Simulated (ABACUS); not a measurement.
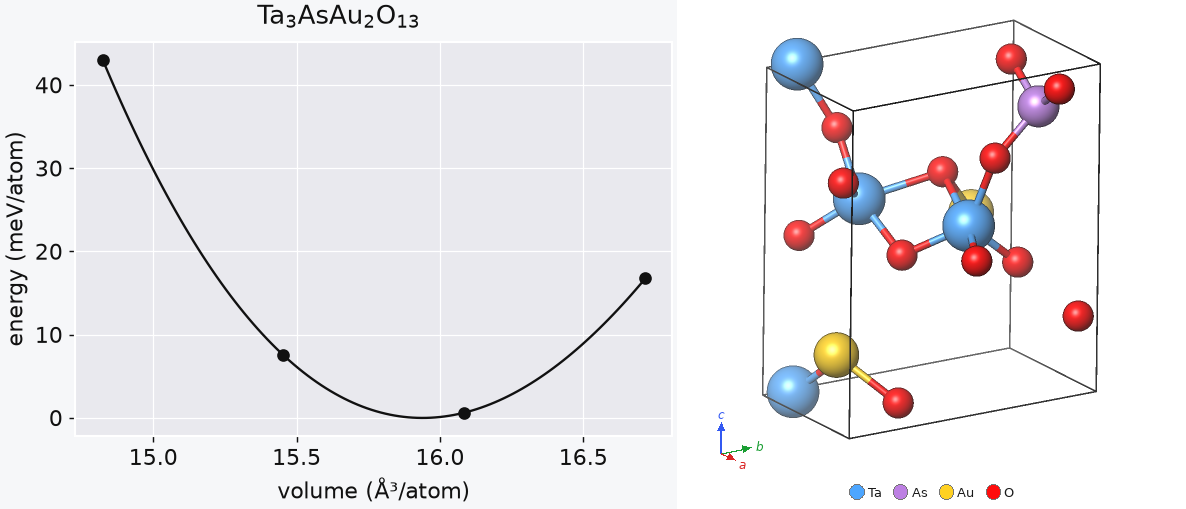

The figure shows the energy against volume for Ta₃AsAu₂O₁₃, space group P1 (No. 1) (cell built by us, not taken from a database). The conventional cell is drawn beside the plot.

Cell as given: a = 5.724 Å, b = 6.389 Å, c = 8.473 Å, α = 80.92°, β = 88.19°, γ = 78.31°; 19 atoms.

Computed with ABACUS 3.10.1: DFT in plane waves or numerical atomic orbitals with pseudopotentials, spinors without magnetism; energies at scaled volumes of the given cell, shape and fractions fixed, counted from the fit's minimum, third-order Birch-Murnaghan fit. Level: PBE, spin-orbit coupling, no spin polarisation.

k mesh 3×3×3; occupations Fermi–Dirac; smearing width 0.05 eV; potentials PseudoDojo NC FR 0.4 PBE stringent; wave cutoff 1796 eV; density cutoff 7184 eV; program settings basis DZP.

Give the fitted equation-of-state parameters.

A third-order Birch–Murnaghan fit gives V0 = 15.94 Å³/atom, B0 = 155 GPa and B′ = 4.5.

Caveats: home made orbitals; shape and atomic fractions are frozen while scaling, which makes layered, chain and framework solids too stiff.

Cost: 5 timed runs behind this (PBE equation of state with spin-orbit coupling; inputs of 19 atoms) took 6.4 to 26 min of wall time each (median 6.5 min), on 8 MPI ranks of Intel Xeon Platinum 8175M (Skylake/Cascade Lake). Launch command: `OMP_NUM_THREADS=1 mpirun -np 8 abacus > log`. The hosts were shared with other jobs.
